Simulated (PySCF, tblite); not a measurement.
# CH₆GeOSi: dynamics, then NMR shifts and electronic excitations on frames

How do NMR shifts and electronic excitations of CH₆GeOSi (`O=C[SiH2][GeH3]`) change as the atoms move?

The runs use tblite 0.8.0 and PySCF 2.14.0, with density-fitted response routines of our own; the level of theory stands in each step. All values are computed, except where a source is named. Atoms are numbered from 0 throughout.

### Step 1. Starting geometry

10 atoms, charge 0, multiplicity 1; geometry from: GFN2-xTB.

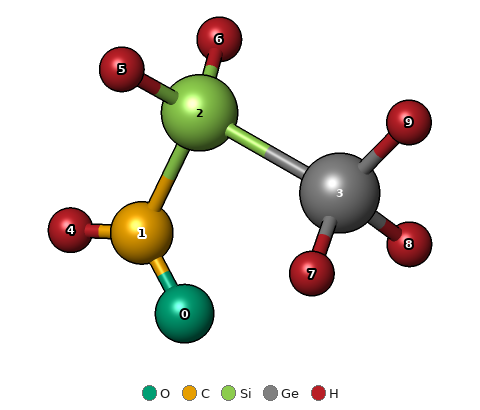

The starting geometry (oxygen teal, carbon amber, silicon green, germanium grey, hydrogen red), atoms numbered.

### Step 2. Dynamics with GFN2-xTB

What the job is given:

```
{"job": {"kind": "md", "xc": "GFN2-xTB", "basis": "xTB", "temperature": 300, "steps": 2000, "every": 50, "frames": 5}, "charge": 0, "multiplicity": 1}
O      1.130619    -1.678394    -0.137366
C      1.633238    -0.583686    -0.199234
Si     0.497332     0.956833    -0.065612
Ge    -1.511085    -0.201153     0.183700
H      2.729776    -0.496820    -0.331951
H      0.682402     1.742305    -1.288801
H      0.972212     1.754668     1.068162
H     -1.849903    -1.084483    -0.971933
H     -1.555184    -1.083406     1.388366
H     -2.720526     0.678790     0.332140
```

Method: GFN2-xTB Langevin dynamics, gas phase.

On the command line:

```sh
$ OMP_NUM_THREADS=1 python probes_run.py task.json out
```

This one command runs all jobs of the session in turn.

Output:

```text
t/fs     T/K      E/eV
    0.0   254.2   -350.30100
   25.0   128.0   -350.13632
   50.0   254.3   -350.14906
   75.0   291.0   -350.04316
  100.0   284.7   -350.05743
  125.0   180.3   -350.07532
  150.0   181.9   -350.14240
  175.0   151.4   -350.04642
  200.0   254.7   -350.08158
  225.0   418.0   -350.13266
  250.0   311.8   -349.96815
  275.0   316.2   -350.04302
  300.0   275.5   -349.91487
  325.0   310.4   -349.97447
  350.0   378.6   -350.07217
  375.0   262.6   -349.96159
  400.0   247.5   -349.92622
  425.0   264.2   -349.99282
  450.0   148.6   -349.99936
  475.0   228.9   -349.97772
  500.0   264.3   -350.00424
  525.0   380.8   -350.11085
  550.0   316.3   -349.98081
  575.0   269.1   -350.02313
  600.0   329.6   -349.96309
  625.0   307.2   -349.93955
  650.0   279.8   -349.91654
  675.0   349.3   -349.94249
  700.0   205.5   -349.83459
  725.0   296.3   -349.95165
  750.0   259.7   -349.89226
  775.0   282.2   -349.98445
  800.0   224.0   -349.88193
  825.0   292.7   -349.99952
  850.0   251.3   -349.85696
  875.0   401.3   -349.96339
  900.0   328.2   -349.91926
  925.0   319.7   -349.96381
  950.0   343.3   -349.86919
  975.0   462.3   -349.94755
 1000.0   423.9   -349.96882
```

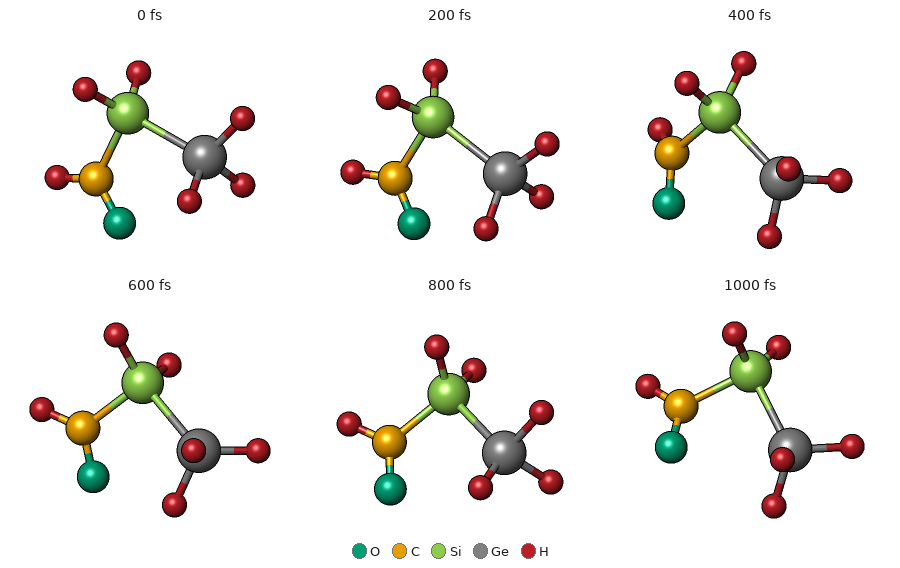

Frames of the run.

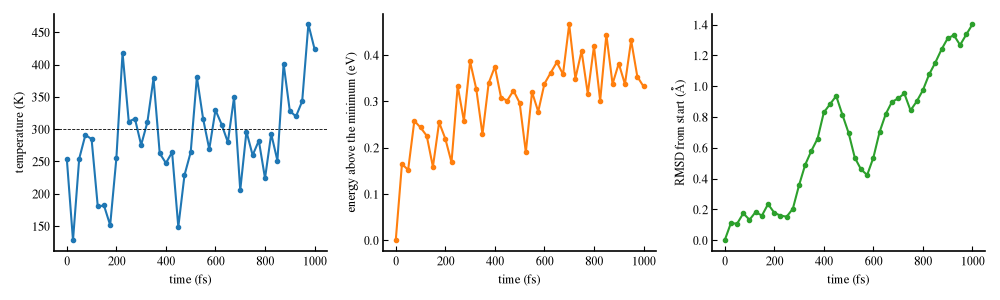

Temperature, potential energy and distance from the start.

Positions (Å) and forces (eV/Å) at 1000 fs:

```xyz
10

O     0.836   -0.523   -0.966   -0.002   -0.385   -0.085
C     1.062    0.340   -0.155   -0.556   -0.230   -0.464
Si   -0.382    0.977    0.855   -0.842    0.194   -0.605
Ge   -1.658   -0.889    0.447    0.228   -0.418    0.999
H     1.982    0.854   -0.195    1.603    0.652    0.062
H    -0.850    2.033   -0.100    0.219   -0.056    0.559
H    -0.170    1.335    2.230    0.206    0.312    0.331
H    -2.606   -1.022    1.605   -0.245   -0.187   -0.150
H    -2.417   -0.939   -0.767   -0.816    0.191   -0.890
H    -0.996   -2.216    0.362    0.205   -0.073    0.243
```

### Step 3. Shielding tensors: 250 fs, PBE0/pcSseg-1

What the job is given:

```
{"job": {"kind": "nmr", "xc": "PBE0", "basis": "pcSseg-1", "pop": false}, "charge": 0, "multiplicity": 1}
O      1.305800    -1.391300    -0.349200
C      1.675500    -0.256200    -0.085100
Si     0.189700     0.964600     0.137500
Ge    -1.526300    -0.655800     0.210600
H      2.714200     0.019600    -0.035600
H      0.214800     2.059600    -0.861200
H      0.624700     1.369600     1.500100
H     -1.595000    -1.324700    -1.149100
H     -1.666100    -1.598000     1.263600
H     -2.901300    -0.113800     0.209000
```

With the program's defaults for keys left out, this is: GIAO PBE0/pcSseg-1 NMR shielding, non-relativistic, gas phase.

Output:

```text
coarse grid: 39024 points
cycle   1  E = -2482.4840527034  dE = -3.472e-01  |g| = 1.077e+00  |ddm| = 2.947e+00
cycle   2  E = -2482.0499324043  dE =  4.341e-01  |g| = 1.779e+00  |ddm| = 2.176e+00
cycle   3  E = -2482.5893810272  dE = -5.394e-01  |g| = 4.128e-01  |ddm| = 1.877e+00
cycle   4  E = -2482.6176686364  dE = -2.829e-02  |g| = 7.850e-02  |ddm| = 2.599e-01
cycle   5  E = -2482.6182785611  dE = -6.099e-04  |g| = 1.201e-02  |ddm| = 5.681e-02
cycle   6  E = -2482.6182998591  dE = -2.130e-05  |g| = 2.856e-03  |ddm| = 1.310e-02
cycle   7  E = -2482.6183017176  dE = -1.858e-06  |g| = 6.764e-04  |ddm| = 3.641e-03
final grid: 79616 points
cycle   8  E = -2482.6182673453  dE =  1.286e-07  |g| = 1.150e-03  |ddm| = 1.798e-03
cycle   9  E = -2482.6182665594  dE =  7.860e-07  |g| = 2.377e-03  |ddm| = 2.239e-03
cycle  10  E = -2482.6182675938  dE = -1.034e-06  |g| = 1.452e-04  |ddm| = 1.498e-03
cycle  11  E = -2482.6182675996  dE = -5.803e-09  |g| = 2.184e-05  |ddm| = 1.695e-04
cycle  12  E = -2482.6182675996  dE = -4.093e-11  |g| = 4.315e-06  |ddm| = 1.477e-05
converged SCF energy = -2482.6182675996

GIAO shielding tensors (ppm)
atom      isotropic    diamagn.    paramagn.     s11        s22        s33       span
  0 O     -659.554     401.871   -1061.425  -1773.383   -563.693    358.414   2131.797
  1 C      -76.353     255.218    -331.570   -236.165    -95.609    102.715    338.880
  2 Si     399.550     880.159    -480.609    298.579    428.572    471.500    172.922
  3 Ge    1725.972    2756.772   -1030.800   1654.004   1733.240   1790.672    136.668
  4 H       18.702      29.095     -10.393     10.452     21.457     24.197     13.745
  5 H       26.542      27.966      -1.424     23.385     24.696     31.544      8.159
  6 H       26.986      28.455      -1.470     23.524     25.202     32.231      8.707
  7 H       28.107      29.295      -1.188     22.119     22.176     40.026     17.907
  8 H       29.569      30.816      -1.247     22.694     22.834     43.179     20.486
  9 H       29.317      29.804      -0.487     22.798     23.190     41.964     19.166
```

Wall time 24 s (1 thread of AMD EPYC, shared host); peak memory 0.6 GiB.

Shifts follow as δ = σ(reference) − σ, with reference shieldings (ppm) from runs at the same level and on the same kind of geometry: 1H TMS 31.72, 13C TMS 186.9, 29Si TMS 349.2, 17O H2O 336.1, 73Ge GeMe4 1331. The references are single molecules in the gas phase, so shifts against H2O, NH3, PH3, H3PO4 or CFCl3 are not on the usual liquid scales and can be off by tens of ppm. Each atom is listed at this fixed geometry, with no averaging over motion; a spectrum would average atoms that exchange fast.

| atoms | environment | σ (ppm) | δ (ppm) |
| --- | --- | --- | --- |
| C1 | carbonyl carbon | -76.4 | 263.3 |
| H4 | hydrogen on a carbonyl carbon | 18.70 | 13.01 |
| H5 | hydrogen on a silicon bonded to C, Ge | 26.54 | 5.18 |
| H6 | hydrogen on a silicon bonded to C, Ge | 26.99 | 4.73 |
| H7 | hydrogen on a germanium bonded to Si | 28.11 | 3.61 |
| H9 | hydrogen on a germanium bonded to Si | 29.32 | 2.40 |
| H8 | hydrogen on a germanium bonded to Si | 29.57 | 2.15 |
| O0 | carbonyl oxygen | -659.6 | 995.6 |
| Si2 | silicon bonded to C, Ge, 2 H | 399.6 | -50.4 |
| Ge3 | germanium bonded to Si, 3 H | 1726 | -395 |

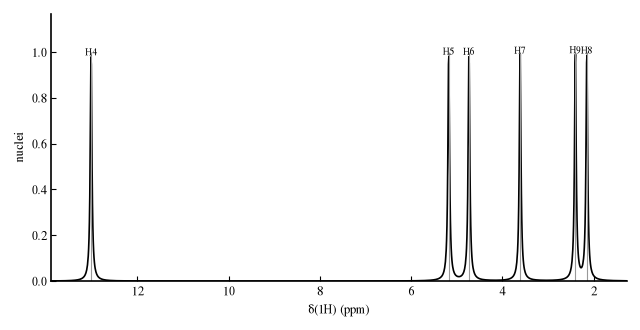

1H lines at the computed shifts, without couplings. Lines are broadened to a width of 0.04 ppm (Lorentzian).

### Step 4. TDDFT and polarisability: 250 fs, PBE0/def2-SVPD

The job, as its differences from that of step 3:

```diff
@@ -1,2 +1,2 @@
-{"job": {"kind": "nmr", "xc": "PBE0", "basis": "pcSseg-1", "pop": false}, "charge": 0, "multiplicity": 1}
+{"job": {"kind": "uv", "xc": "PBE0", "basis": "def2-SVPD", "nstates": 5, "ntriplets": 0}, "charge": 0, "multiplicity": 1}
 O      1.305800    -1.391300    -0.349200
```

With the program's defaults for keys left out, this is: TDDFT PBE0/def2-SVPD, vertical, gas phase, core orbitals frozen in the response.

Output:

```text
coarse grid: 39024 points
cycle   1  E = -2482.3227573382  dE = -2.994e-01  |g| = 7.487e-01  |ddm| = 3.531e+00
cycle   2  E = -2481.8872622014  dE =  4.355e-01  |g| = 1.625e+00  |ddm| = 2.077e+00
cycle   3  E = -2482.4259639125  dE = -5.387e-01  |g| = 1.635e-01  |ddm| = 1.624e+00
cycle   4  E = -2482.4293910102  dE = -3.427e-03  |g| = 5.542e-02  |ddm| = 1.825e-01
cycle   5  E = -2482.4297899400  dE = -3.989e-04  |g| = 7.126e-03  |ddm| = 5.304e-02
cycle   6  E = -2482.4298008746  dE = -1.093e-05  |g| = 1.940e-03  |ddm| = 1.063e-02
cycle   7  E = -2482.4298017174  dE = -8.427e-07  |g| = 5.500e-04  |ddm| = 2.986e-03
final grid: 79616 points
cycle   8  E = -2482.4297624780  dE =  4.231e-08  |g| = 8.422e-04  |ddm| = 3.065e-03
cycle   9  E = -2482.4297620681  dE =  4.099e-07  |g| = 1.685e-03  |ddm| = 2.146e-03
cycle  10  E = -2482.4297626287  dE = -5.606e-07  |g| = 1.570e-04  |ddm| = 1.310e-03
cycle  11  E = -2482.4297626361  dE = -7.352e-09  |g| = 9.014e-06  |ddm| = 2.182e-04
cycle  12  E = -2482.4297626361  dE = -3.183e-11  |g| = 4.082e-06  |ddm| = 1.599e-05
converged SCF energy = -2482.4297626361

Static polarisability (au): isotropic 75.782, principal 62.457 75.795 89.093

Singlet excitations
state   eV       nm        f      main configurations
  1   3.1768    390.3   0.00053   H->L 0.99
  2   5.4377    228.0   0.01217   H->L+1 0.98
  3   5.6842    218.1   0.00135   H-1->L 0.97
  4   5.9528    208.3   0.02899   H->L+2 0.97
  5   6.1950    200.1   0.00065   H-2->L 0.95
```

Wall time 34 s (1 thread of AMD EPYC, shared host); peak memory 0.72 GiB.

Frontier orbitals and where they lie:

| orbital | eV | atoms |
| --- | --- | --- |
| HOMO−3 | -9.80 | Ge3 37 %, H8 26 %, Si2 12 % |
| HOMO−2 | -8.96 | Ge3 42 %, H9 32 %, H7 12 % |
| HOMO−1 | -8.70 | Ge3 34 %, Si2 30 %, H7 13 % |
| HOMO | -7.13 | O0 52 %, C1 20 %, Si2 14 % |
| LUMO | -1.72 | C1 42 %, O0 36 %, Si2 10 % |
| LUMO+1 | -0.53 | Si2 36 %, Ge3 22 %, H5 14 % |
| LUMO+2 | 0.02 | Si2 34 %, Ge3 24 %, C1 10 % |

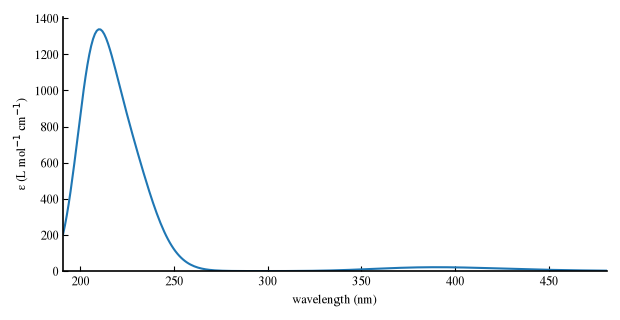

Absorption spectrum: each of the 5 states is a Gaussian band of 0.4 eV half-width at 1/e. Beyond the last state computed it falls off for lack of states.

Further results of this job:

| property | computed |
| --- | --- |
| dipole moment (D) | 2.33 |
| polarisability (Å³) | 11.23 |
| HOMO–LUMO gap (eV) | 5.41 |
| −ε(HOMO) (eV) | 7.13 |

### Step 5. Nuclear shieldings: 425 fs, PBE0/pcSseg-1

What the job is given:

```
{"job": {"kind": "nmr", "xc": "PBE0", "basis": "pcSseg-1", "pop": false}, "charge": 0, "multiplicity": 1}
O      1.793600    -1.357500    -0.111900
C      1.684000    -0.165400     0.198600
Si     0.013900     0.811600     0.057200
Ge    -1.599700    -0.883500     0.173500
H      2.625100     0.380100     0.260800
H      0.176800     1.522600    -1.235800
H     -0.060800     1.584800     1.283400
H     -2.722000    -0.523800    -0.688400
H     -1.241900    -2.185200    -0.411300
H     -2.410900    -1.065100     1.477100
```

Method: GIAO PBE0/pcSseg-1 NMR shielding, non-relativistic, gas phase.

Output:

```text
coarse grid: 39024 points
cycle   1  E = -2482.4820948714  dE = -4.048e-01  |g| = 1.087e+00  |ddm| = 2.930e+00
cycle   2  E = -2481.9672529155  dE =  5.148e-01  |g| = 1.879e+00  |ddm| = 2.228e+00
cycle   3  E = -2482.5925465227  dE = -6.253e-01  |g| = 4.276e-01  |ddm| = 1.940e+00
cycle   4  E = -2482.6228563574  dE = -3.031e-02  |g| = 8.534e-02  |ddm| = 2.669e-01
cycle   5  E = -2482.6235959909  dE = -7.396e-04  |g| = 1.423e-02  |ddm| = 5.998e-02
cycle   6  E = -2482.6236302083  dE = -3.422e-05  |g| = 3.757e-03  |ddm| = 1.662e-02
cycle   7  E = -2482.6236332297  dE = -3.021e-06  |g| = 9.874e-04  |ddm| = 3.690e-03
final grid: 79616 points
cycle   8  E = -2482.6236172717  dE =  4.593e-07  |g| = 1.896e-03  |ddm| = 2.605e-03
cycle   9  E = -2482.6236147668  dE =  2.505e-06  |g| = 4.128e-03  |ddm| = 3.945e-03
cycle  10  E = -2482.6236179593  dE = -3.193e-06  |g| = 1.891e-04  |ddm| = 2.600e-03
cycle  11  E = -2482.6236179698  dE = -1.044e-08  |g| = 1.881e-05  |ddm| = 2.038e-04
cycle  12  E = -2482.6236179698  dE = -6.366e-11  |g| = 5.366e-06  |ddm| = 1.653e-05
converged SCF energy = -2482.6236179698

GIAO shielding tensors (ppm)
atom      isotropic    diamagn.    paramagn.     s11        s22        s33       span
  0 O     -710.442     400.424   -1110.867  -1893.742   -639.576    401.991   2295.733
  1 C      -74.613     251.445    -326.059   -212.937   -111.536    100.633    313.570
  2 Si     419.590     880.207    -460.617    362.356    441.261    455.153     92.797
  3 Ge    1745.071    2757.167   -1012.096   1647.345   1792.335   1795.534    148.190
  4 H       19.073      27.981      -8.908     14.179     19.837     23.203      9.024
  5 H       27.112      28.126      -1.015     23.872     25.223     32.241      8.369
  6 H       27.105      28.716      -1.611     23.166     25.321     32.829      9.662
  7 H       29.549      30.272      -0.723     22.822     23.480     42.344     19.522
  8 H       28.543      29.889      -1.346     21.345     22.419     41.867     20.521
  9 H       28.012      28.222      -0.210     21.678     22.500     39.856     18.178
```

Run time: 23 s. Hardware: 1 thread of AMD EPYC, shared host; peak memory 0.74 GiB.

In short: δ C1 261.5, O0 1046.5, Si2 -70.4, Ge3 -414, H4 12.64, H6 4.61 ppm.

### Step 6. TDDFT and polarisability: 425 fs, PBE0/def2-SVPD

The job, as its differences from that of step 5:

```diff
@@ -1,2 +1,2 @@
-{"job": {"kind": "nmr", "xc": "PBE0", "basis": "pcSseg-1", "pop": false}, "charge": 0, "multiplicity": 1}
+{"job": {"kind": "uv", "xc": "PBE0", "basis": "def2-SVPD", "nstates": 5, "ntriplets": 0}, "charge": 0, "multiplicity": 1}
 O      1.793600    -1.357500    -0.111900
```

With the program's defaults for keys left out, this is: TDDFT PBE0/def2-SVPD, vertical, gas phase, core orbitals frozen in the response.

Output:

```text
coarse grid: 39024 points
cycle   1  E = -2482.3214109648  dE = -3.565e-01  |g| = 7.636e-01  |ddm| = 3.482e+00
cycle   2  E = -2481.8051221638  dE =  5.163e-01  |g| = 1.733e+00  |ddm| = 2.172e+00
cycle   3  E = -2482.4320606474  dE = -6.269e-01  |g| = 1.613e-01  |ddm| = 1.754e+00
cycle   4  E = -2482.4350783907  dE = -3.018e-03  |g| = 6.342e-02  |ddm| = 1.745e-01
cycle   5  E = -2482.4355957812  dE = -5.174e-04  |g| = 8.397e-03  |ddm| = 5.307e-02
cycle   6  E = -2482.4356109930  dE = -1.521e-05  |g| = 2.441e-03  |ddm| = 1.206e-02
cycle   7  E = -2482.4356122728  dE = -1.280e-06  |g| = 5.889e-04  |ddm| = 3.056e-03
final grid: 79616 points
cycle   8  E = -2482.4355946392  dE =  6.809e-08  |g| = 9.368e-04  |ddm| = 3.971e-03
cycle   9  E = -2482.4355940998  dE =  5.394e-07  |g| = 1.909e-03  |ddm| = 2.229e-03
cycle  10  E = -2482.4355948221  dE = -7.223e-07  |g| = 1.919e-04  |ddm| = 1.435e-03
cycle  11  E = -2482.4355948324  dE = -1.028e-08  |g| = 1.150e-05  |ddm| = 2.222e-04
cycle  12  E = -2482.4355948324  dE = -3.274e-11  |g| = 3.748e-06  |ddm| = 1.960e-05
converged SCF energy = -2482.4355948324

Static polarisability (au): isotropic 76.419, principal 62.947 76.777 89.534

Singlet excitations
state   eV       nm        f      main configurations
  1   3.0601    405.2   0.00052   H->L 0.98
  2   5.4378    228.0   0.02063   H->L+1 0.98
  3   5.6426    219.7   0.00229   H-1->L 0.98
  4   5.8907    210.5   0.01988   H->L+2 0.97
  5   6.4063    193.5   0.00018   H-2->L 0.87, H->L+3 0.10
```

It took 34 s on 1 thread of AMD EPYC, shared host; peak memory 0.72 GiB.

This run: HOMO -7.19 eV, LUMO -1.87 eV; lowest singlet 3.06 eV.

### Step 7. Nuclear shieldings: 625 fs, PBE0/pcSseg-1

What the job is given:

```
{"job": {"kind": "nmr", "xc": "PBE0", "basis": "pcSseg-1", "pop": false}, "charge": 0, "multiplicity": 1}
O      1.640400    -1.529300    -0.169100
C      1.738900    -0.355800     0.010600
Si     0.224400     0.711600     0.600200
Ge    -1.467800    -0.935700     0.326800
H      2.730400     0.167100    -0.374400
H      0.286900     2.074500     0.017500
H      0.403500     1.030000     1.957300
H     -2.562100    -0.448200    -0.528900
H     -1.269500    -2.283900    -0.220500
H     -2.068100    -1.370300     1.715900
```

With the program's defaults for keys left out, this is: GIAO PBE0/pcSseg-1 NMR shielding, non-relativistic, gas phase.

Output:

```text
coarse grid: 39024 points
cycle   1  E = -2482.4854795038  dE = -3.807e-01  |g| = 1.081e+00  |ddm| = 2.926e+00
cycle   2  E = -2482.0542349038  dE =  4.312e-01  |g| = 1.784e+00  |ddm| = 2.042e+00
cycle   3  E = -2482.5931853393  dE = -5.390e-01  |g| = 3.984e-01  |ddm| = 1.763e+00
cycle   4  E = -2482.6191420251  dE = -2.596e-02  |g| = 7.870e-02  |ddm| = 2.532e-01
cycle   5  E = -2482.6197519032  dE = -6.099e-04  |g| = 1.157e-02  |ddm| = 5.537e-02
cycle   6  E = -2482.6197724612  dE = -2.056e-05  |g| = 2.694e-03  |ddm| = 1.349e-02
cycle   7  E = -2482.6197740247  dE = -1.563e-06  |g| = 7.240e-04  |ddm| = 2.657e-03
final grid: 79616 points
cycle   8  E = -2482.6198007492  dE =  1.095e-07  |g| = 1.121e-03  |ddm| = 2.213e-03
cycle   9  E = -2482.6198001939  dE =  5.552e-07  |g| = 2.073e-03  |ddm| = 2.521e-03
cycle  10  E = -2482.6198009906  dE = -7.966e-07  |g| = 2.373e-04  |ddm| = 1.563e-03
cycle  11  E = -2482.6198010044  dE = -1.382e-08  |g| = 1.100e-05  |ddm| = 1.811e-04
cycle  12  E = -2482.6198010044  dE = -3.229e-11  |g| = 3.801e-06  |ddm| = 1.388e-05
converged SCF energy = -2482.6198010044

GIAO shielding tensors (ppm)
atom      isotropic    diamagn.    paramagn.     s11        s22        s33       span
  0 O     -585.827     400.891    -986.718  -1584.155   -537.536    364.210   1948.365
  1 C      -49.542     253.352    -302.893   -164.156    -76.375     91.906    256.062
  2 Si     411.886     880.285    -468.399    332.829    406.520    496.309    163.480
  3 Ge    1713.723    2756.943   -1043.220   1626.709   1691.032   1823.429    196.720
  4 H       19.092      25.491      -6.399     15.199     18.351     23.727      8.529
  5 H       26.721      28.210      -1.489     23.600     24.909     31.654      8.054
  6 H       27.964      29.602      -1.638     24.418     26.579     32.897      8.479
  7 H       29.143      29.759      -0.616     22.001     23.339     42.088     20.086
  8 H       28.264      30.154      -1.890     21.389     22.241     41.162     19.773
  9 H       27.561      27.807      -0.246     21.388     22.625     38.671     17.283
```

It took 24 s on 1 thread of AMD EPYC, shared host; peak memory 0.74 GiB.

In short: δ C1 236.5, O0 921.9, Si2 -62.7, Ge3 -383, H4 12.62, H5 5.00 ppm.

### Step 8. TDDFT and polarisability: 625 fs, PBE0/def2-SVPD

The job, as its differences from that of step 7:

```diff
@@ -1,2 +1,2 @@
-{"job": {"kind": "nmr", "xc": "PBE0", "basis": "pcSseg-1", "pop": false}, "charge": 0, "multiplicity": 1}
+{"job": {"kind": "uv", "xc": "PBE0", "basis": "def2-SVPD", "nstates": 5, "ntriplets": 0}, "charge": 0, "multiplicity": 1}
 O      1.640400    -1.529300    -0.169100
```

Method: TDDFT PBE0/def2-SVPD, vertical, gas phase, core orbitals frozen in the response.

Output:

```text
coarse grid: 39024 points
cycle   1  E = -2482.3248284472  dE = -3.317e-01  |g| = 7.520e-01  |ddm| = 3.510e+00
cycle   2  E = -2481.9012787779  dE =  4.235e-01  |g| = 1.618e+00  |ddm| = 1.956e+00
cycle   3  E = -2482.4281481821  dE = -5.269e-01  |g| = 1.571e-01  |ddm| = 1.566e+00
cycle   4  E = -2482.4312405178  dE = -3.092e-03  |g| = 5.448e-02  |ddm| = 1.723e-01
cycle   5  E = -2482.4316205085  dE = -3.800e-04  |g| = 6.367e-03  |ddm| = 5.030e-02
cycle   6  E = -2482.4316294007  dE = -8.892e-06  |g| = 1.598e-03  |ddm| = 1.006e-02
final grid: 79616 points
cycle   7  E = -2482.4316319109  dE =  1.221e-06  |g| = 3.034e-03  |ddm| = 4.938e-03
cycle   8  E = -2482.4316256716  dE =  6.239e-06  |g| = 6.436e-03  |ddm| = 6.732e-03
cycle   9  E = -2482.4316337729  dE = -8.101e-06  |g| = 2.456e-04  |ddm| = 4.512e-03
cycle  10  E = -2482.4316337885  dE = -1.560e-08  |g| = 2.539e-05  |ddm| = 3.327e-04
cycle  11  E = -2482.4316337886  dE = -1.446e-10  |g| = 9.045e-06  |ddm| = 4.234e-05
converged SCF energy = -2482.4316337886

Static polarisability (au): isotropic 77.907, principal 62.286 77.785 93.651

Singlet excitations
state   eV       nm        f      main configurations
  1   3.2791    378.1   0.00199   H->L 0.96
  2   5.2853    234.6   0.01469   H->L+1 0.96
  3   5.6571    219.2   0.02996   H-1->L 0.96
  4   6.0183    206.0   0.02218   H->L+2 0.92
  5   6.4262    192.9   0.01287   H->L+3 0.76, H-2->L 0.15
```

It took 34 s on 1 thread of AMD EPYC, shared host; peak memory 0.72 GiB.

In short: HOMO -7.21 eV, LUMO -1.82 eV; lowest singlet 3.28 eV.

(Part 1 of 2 ends here.)
